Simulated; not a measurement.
Geometry relaxation, with input and output: GaH3BrClO (part 1 of 2)

GaH3BrClO, computed with RKS B3LYP/def2-SVP.

The input holds or restrains some coordinates. It belongs to a series of runs on one base structure; here: pulled along the bonds that form and break, towards end B. Figures and captions count atoms from 1; the log counts them from 0 in places.

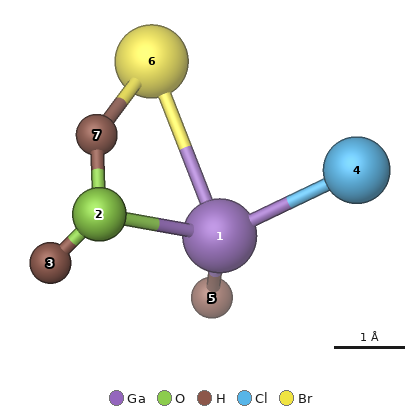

*The starting structure (ball-and-stick view, seen at a tilt; atoms are numbered from 1 in the order of the input). Sticks mark near contacts.*

Bond lengths as drawn: Br–Ga 2.72 Å, Br–H 1.76 Å, Cl–Ga 2.24 Å, Ga–H 1.57 Å, Ga–O 2.14 Å and H–O 1.01 to 1.26 Å.

**Key numbers**

```csv
quantity,value
outcome,converged under the restraints of the input
total energy,−137027.7939 eV
mean-field energy,−137027.7939 eV
"largest force (length of the vector) at the end, held atoms and coordinates included",0.919 eV/Å
hardware,"4 threads of Intel Xeon @ 2.50GHz (Skylake/Cascade Lake), 32 GiB of memory available, shared host"
wall time,19 s (CPU time 67 s)
peak memory,0.31 GiB
```

**The input**
```yaml
crystal:
  periodic: [false, false, false]
  atoms:
    - { symbol: Ga, position_ang: [0.0, 0.0, 0.0] }
    - { symbol: O, position_ang: [0.0, 0.0, 2.14] }
    - { symbol: H, position_ang: [-0.9095, -0.2814, 2.4771] }
    - { symbol: Cl, position_ang: [1.9398, 0.0, -1.12] }
    - { symbol: H, position_ang: [-1.3596, 0.0, -0.785] }
    - { symbol: Br, position_ang: [0.5801, 2.5152, 0.8577] }
    - { symbol: H, position_ang: [0.2824, 1.2242, 2.016] }
basis:
  gaussian: { orbitals: def2-SVP }
hamiltonian:
  xc: b3lyp
relax:
  f_tol: 0.15
  max_steps: 25
  restrain:
    - { distance: [0, 5], at: 2.42, k: 30.0 }
    - { distance: [6, 1], at: 1.01, k: 30.0 }
    - { distance: [0, 1], at: 2.99, k: 30.0 }
    - { distance: [6, 5], at: 2.75, k: 30.0 }
output:
  orbitals: {}
```

Launch command:
```bash
dft run input.yaml --threads 4 --pin off --max-ram 5120MiB --backend cpu --events-out ev --progress --plain --runs-dir out
```

**The program's output**
```
The last accepted step is kept in [file] (removed where the run ends without a failure and the disk answers)
Engine: dft, x86_64-unknown-linux-gnu
Functional definition: B3LYP
  parameter a0 = 0.2
  parameter ax = 0.72
  parameter ac = 0.81
  exchange = (1 - a0 - ax)*slater_x + ax*b88_x + a0*exact_x
  correlation = (1 - ac)*vwn_rpa_c + ac*lyp_c
1135 factors; integrals over basis functions are off by at most 3.1e-4 eV
mean field evaluation 1: about -137021.8017 eV, gradient 5.2e1 eV
mean field evaluation 2: about -137004.4575 eV, gradient 1.1e2 eV
mean field evaluation 4: about -137026.5583 eV, gradient 6.5e0 eV
mean field evaluation 8: about -137026.6395 eV, gradient 5.5e-2 eV
mean field evaluation 16: about -137026.6395 eV, gradient 1.4e-5 eV
mean field -137026.63947235 eV, -5035.6361206166 hartree, gradient 1.4e-5 eV, S^2 0.000000; 0 other end points of the search recorded, 0 dependent functions left out
the calculation of the forces begins
reference -137026.63972710 eV, -5035.6361299786 hartree; 47, 47 occupied and 64, 64 virtual orbitals, 1135 factors
relax step   1: F+E_penalty+E_count = -137026.63947235 eV  Δ(F+E_penalty+E_count) = +0.000e0 eV  max|allowed force component| = 1.708e0 eV/Å  E_restraint = 27.85035023 eV  max|allowed force component, restraints' pulls added| = 3.048e1 eV/Å  Δτ_max = 0.0000 Å  (27 SCF iters, accepted)
  distance Ga 0 - Br 5 = 2.7200 Å
  distance H 6 - O 1 = 1.2625 Å
  distance Ga 0 - O 1 = 2.1400 Å
  distance H 6 - Br 5 = 1.7598 Å
these checks for a lower state are left out or cut short: starts, cluster_reference, orbital_swaps, neighbouring_geometries, increment
1135 factors; integrals over basis functions are off by at most 3.1e-4 eV
mean field -137026.84446709 eV, -5035.6436540345 hartree, gradient 1.8e-5 eV, S^2 0.000000; 0 other end points of the search recorded, 0 dependent functions left out
the calculation of the forces begins
reference -137026.84472030 eV, -5035.6436633397 hartree; 47, 47 occupied and 64, 64 virtual orbitals, 1135 factors
relax step   2: F+E_penalty+E_count = -137026.84446709 eV  Δ(F+E_penalty+E_count) = -2.050e-1 eV  max|allowed force component| = 2.346e0 eV/Å  E_restraint = 12.75061489 eV  max|allowed force component, restraints' pulls added| = 1.929e1 eV/Å  Δτ_max = 0.1949 Å  (33 SCF iters, accepted)
  distance Ga 0 - Br 5 = 2.6766 Å
  distance H 6 - O 1 = 1.1138 Å
  distance Ga 0 - O 1 = 2.3993 Å
  distance H 6 - Br 5 = 2.0985 Å
these checks for a lower state are left out or cut short: starts, cluster_reference, orbital_swaps, neighbouring_geometries, increment
1135 factors; integrals over basis functions are off by at most 3.7e-4 eV
mean field -137027.16521519 eV, -5035.6554413097 hartree, gradient 1.6e-5 eV, S^2 0.000000; 0 other end points of the search recorded, 0 dependent functions left out
the calculation of the forces begins
reference -137027.16546741 eV, -5035.6554505788 hartree; 47, 47 occupied and 64, 64 virtual orbitals, 1135 factors
relax step   3: F+E_penalty+E_count = -137027.16521519 eV  Δ(F+E_penalty+E_count) = -3.207e-1 eV  max|allowed force component| = 2.361e0 eV/Å  E_restraint = 3.74900293 eV  max|allowed force component, restraints' pulls added| = 8.928e0 eV/Å  Δτ_max = 0.1949 Å  (30 SCF iters, accepted)
  distance Ga 0 - Br 5 = 2.5745 Å
  distance H 6 - O 1 = 0.9760 Å
  distance Ga 0 - O 1 = 2.6588 Å
  distance H 6 - Br 5 = 2.4106 Å
these checks for a lower state are left out or cut short: starts, cluster_reference, orbital_swaps, neighbouring_geometries, increment
1135 factors; integrals over basis functions are off by at most 3.6e-4 eV
mean field evaluation 32: about -137027.2136 eV, gradient 1.1e1 eV
mean field -137027.44632088 eV, -5035.6657717533 hartree, gradient 2.2e-5 eV, S^2 0.000000; 0 other end points of the search recorded, 0 dependent functions left out
the calculation of the forces begins
reference -137027.44657324 eV, -5035.6657810273 hartree; 47, 47 occupied and 64, 64 virtual orbitals, 1135 factors
relax step   4: F+E_penalty+E_count = -137027.44632088 eV  Δ(F+E_penalty+E_count) = -2.811e-1 eV  max|allowed force component| = 1.574e0 eV/Å  E_restraint = 0.27494667 eV  max|allowed force component, restraints' pulls added| = 3.206e0 eV/Å  Δτ_max = 0.1946 Å  (29 SCF iters, accepted)
  distance Ga 0 - Br 5 = 2.4377 Å
  distance H 6 - O 1 = 0.9573 Å
  distance Ga 0 - O 1 = 2.9019 Å
  distance H 6 - Br 5 = 2.6635 Å
these checks for a lower state are left out or cut short: starts, cluster_reference, orbital_swaps, neighbouring_geometries, increment
1135 factors; integrals over basis functions are off by at most 6.2e-4 eV
mean field -137027.73031697 eV, -5035.6762084170 hartree, gradient 1.4e-5 eV, S^2 0.000000; 0 other end points of the search recorded, 0 dependent functions left out
the calculation of the forces begins
reference -137027.73057454 eV, -5035.6762178826 hartree; 47, 47 occupied and 64, 64 virtual orbitals, 1135 factors
relax step   5: F+E_penalty+E_count = -137027.73031697 eV  Δ(F+E_penalty+E_count) = -2.840e-1 eV  max|allowed force component| = 1.205e0 eV/Å  E_restraint = 0.00675758 eV  max|allowed force component, restraints' pulls added| = 7.261e-1 eV/Å  Δτ_max = 0.1946 Å  (29 SCF iters, accepted)
  distance Ga 0 - Br 5 = 2.4082 Å
  distance H 6 - O 1 = 0.9988 Å
  distance Ga 0 - O 1 = 2.9849 Å
  distance H 6 - Br 5 = 2.7627 Å
these checks for a lower state are left out or cut short: starts, cluster_reference, orbital_swaps, neighbouring_geometries, increment
1135 factors; integrals over basis functions are off by at most 6.4e-4 eV
mean field -137027.74485298 eV, -5035.6767426055 hartree, gradient 1.3e-5 eV, S^2 0.000000; 0 other end points of the search recorded, 0 dependent functions left out
the calculation of the forces begins
reference -137027.74511239 eV, -5035.6767521387 hartree; 47, 47 occupied and 64, 64 virtual orbitals, 1135 factors
relax step   6: F+E_penalty+E_count = -137027.74485298 eV  Δ(F+E_penalty+E_count) = -1.454e-2 eV  max|allowed force component| = 1.514e0 eV/Å  E_restraint = 0.01751315 eV  max|allowed force component, restraints' pulls added| = 1.514e0 eV/Å  Δτ_max = 0.1936 Å  (29 SCF iters, accepted)
  distance Ga 0 - Br 5 = 2.4049 Å
  distance H 6 - O 1 = 0.9864 Å
  distance Ga 0 - O 1 = 2.9707 Å
  distance H 6 - Br 5 = 2.7526 Å
these checks for a lower state are left out or cut short: starts, cluster_reference, orbital_swaps, neighbouring_geometries, increment
1135 factors; integrals over basis functions are off by at most 7.0e-4 eV
mean field -137027.78660739 eV, -5035.6782770518 hartree, gradient 1.6e-5 eV, S^2 0.000000; 0 other end points of the search recorded, 0 dependent functions left out
the calculation of the forces begins
reference -137027.78686396 eV, -5035.6782864806 hartree; 47, 47 occupied and 64, 64 virtual orbitals, 1135 factors
relax step   7: F+E_penalty+E_count = -137027.78660739 eV  Δ(F+E_penalty+E_count) = -4.175e-2 eV  max|allowed force component| = 8.777e-1 eV/Å  E_restraint = 0.01959055 eV  max|allowed force component, restraints' pulls added| = 2.232e-1 eV/Å  Δτ_max = 0.1999 Å  (28 SCF iters, accepted)
  distance Ga 0 - Br 5 = 2.3960 Å
  distance H 6 - O 1 = 0.9875 Å
  distance Ga 0 - O 1 = 2.9754 Å
  distance H 6 - Br 5 = 2.7532 Å
these checks for a lower state are left out or cut short: starts, cluster_reference, orbital_swaps, neighbouring_geometries, increment
1135 factors; integrals over basis functions are off by at most 6.6e-4 eV
mean field evaluation 64: about -137027.7937 eV, gradient 1.1e-4 eV
mean field -137027.79368196 eV, -5035.6785370374 hartree, gradient 1.0e-5 eV, S^2 0.000000; 0 other end points of the search recorded, 0 dependent functions left out
the calculation of the forces begins
reference -137027.79393889 eV, -5035.6785464795 hartree; 47, 47 occupied and 64, 64 virtual orbitals, 1135 factors
relax step   8: F+E_penalty+E_count = -137027.79368196 eV  Δ(F+E_penalty+E_count) = -7.075e-3 eV  max|allowed force component| = 7.812e-1 eV/Å  E_restraint = 0.02084613 eV  max|allowed force component, restraints' pulls added| = 7.976e-2 eV/Å  Δτ_max = 0.0992 Å  (28 SCF iters, accepted)
```

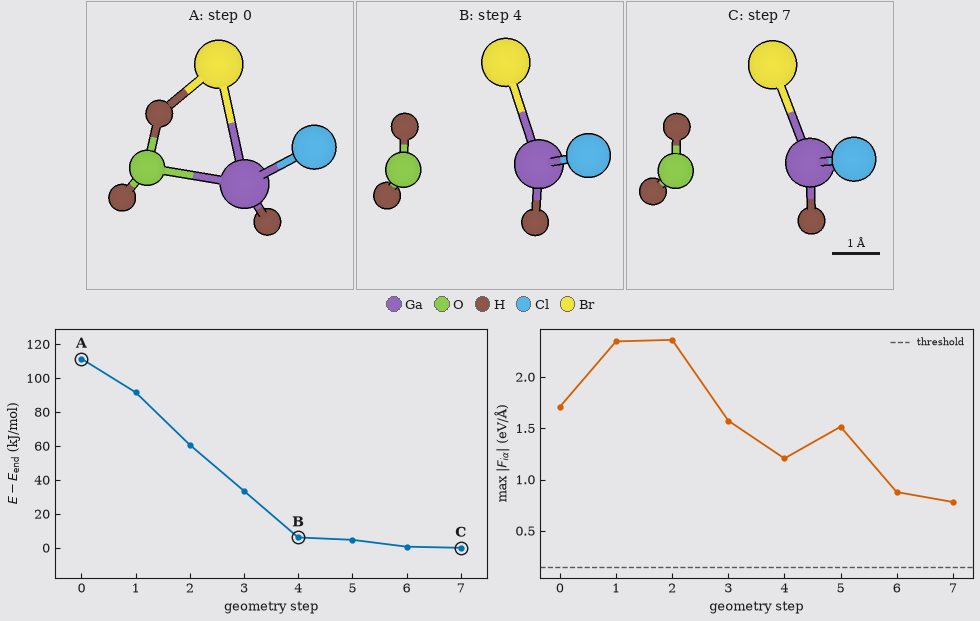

*Frames of the restrained relaxation (ball-and-stick view, seen at a tilt) above the curves, on which the letters mark them (the first geometry is step 0 here and step 1 in the log).*

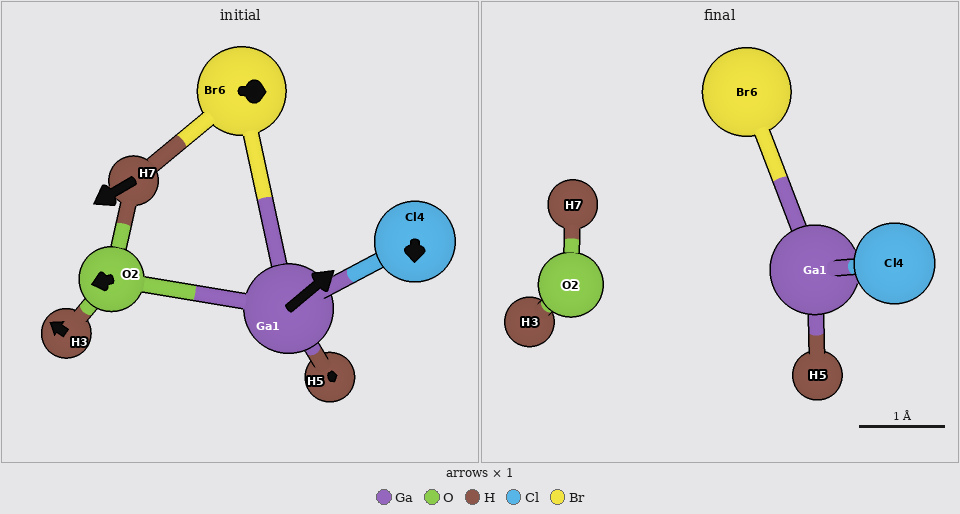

*Before (left) and after (right) the restrained relaxation, at one scale (ball-and-stick view, seen at a tilt). The black arrows give the displacements, at true length.*

The energy falls by 111.4 kJ/mol in 7 geometry steps. The largest force component goes from 1.7 to 0.78 eV/Å. Ga1 moves most after the best rigid fit: 0.76 Å. Largest moves by element: Ga 0.76 Å, H 0.62 Å, Br 0.49 Å, Cl 0.32 Å, O 0.29 Å. Distances before and after: Br6–H7 1.760 → 2.752 Å, Ga1–O2 2.140 → 2.973 Å, Ga1–Br6 2.720 → 2.396 Å, O2–H7 1.262 → 0.987 Å. Bonds break: Br6–H7 (1.76 → 2.75 Å), Ga1–O2 (2.14 → 2.97 Å). Among the angles that change: Cl4–Ga1–Br6 88.5° → 115.3°, H3–O2–H7 120.3° → 103.7°, H5–Ga1–Br6 110.0° → 120.0°. (Atoms are counted from 1 in the order of the input.)
